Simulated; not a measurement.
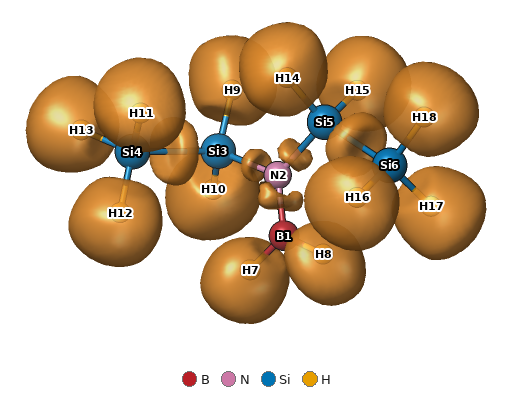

*BH$_{12}$NSi$_{4}$. Isosurface of the electron localisation function at 0.85 (orange), seen at a tilt. Core shells and regions of very low density are left out.*

Geometry: PBE0-D4/def2-SVP.

Computed with isolated molecule in a Gaussian basis; Kohn-Sham density functional theory, functional PBE0.

```yaml
atoms:
  - { symbol: B, position_ang: [0.2959, -0.0654, -1.6767] }
  - { symbol: N, position_ang: [-0.4154, -0.1650, -0.4641] }
  - { symbol: Si, position_ang: [-0.8348, -1.7903, 0.1372] }
  - { symbol: Si, position_ang: [1.0613, -2.7317, 1.1459] }
  - { symbol: Si, position_ang: [-0.8402, 1.2582, 0.5126] }
  - { symbol: Si, position_ang: [0.1016, 3.2163, -0.3656] }
  - { symbol: H, position_ang: [0.5817, -1.0723, -2.2913] }
  - { symbol: H, position_ang: [0.6271, 1.0172, -2.1127] }
  - { symbol: H, position_ang: [-1.9272, -1.6250, 1.1473] }
  - { symbol: H, position_ang: [-1.3409, -2.6315, -0.9870] }
  - { symbol: H, position_ang: [1.5278, -1.8349, 2.2484] }
  - { symbol: H, position_ang: [2.1552, -2.8577, 0.1342] }
  - { symbol: H, position_ang: [0.7597, -4.0824, 1.7128] }
  - { symbol: H, position_ang: [-0.3495, 1.0319, 1.9102] }
  - { symbol: H, position_ang: [-2.3304, 1.3770, 0.5935] }
  - { symbol: H, position_ang: [1.5883, 3.0990, -0.4521] }
  - { symbol: H, position_ang: [-0.4579, 3.5355, -1.7130] }
  - { symbol: H, position_ang: [-0.2401, 4.3325, 0.5722] }
```

### What do the ELF domains correspond to?

At this value the surface marks out one region between bonded B–N atoms (shared pairs), two regions between bonded N–Si atoms (shared pairs), two regions between bonded Si–Si atoms (shared pairs) and twelve regions around hydrogen nuclei.

Values along some short contacts:
B–N (1.41 Å): the ELF peaks at about 0.95 between the atoms; a polar covalent bond. Si–N (1.78 Å): the ELF peaks at about 0.90 between the atoms (a polar covalent bond).

The run behind this (18 atoms in its input) needed 14 s of wall time on 2 threads of Arm Neoverse V2. Launch command: `dft run input.yaml --threads 2 --pin off --max-ram 6090MiB --events-out events.jsonl --progress --plain --runs-dir runs`. The host was shared with other jobs. The program was a development build.
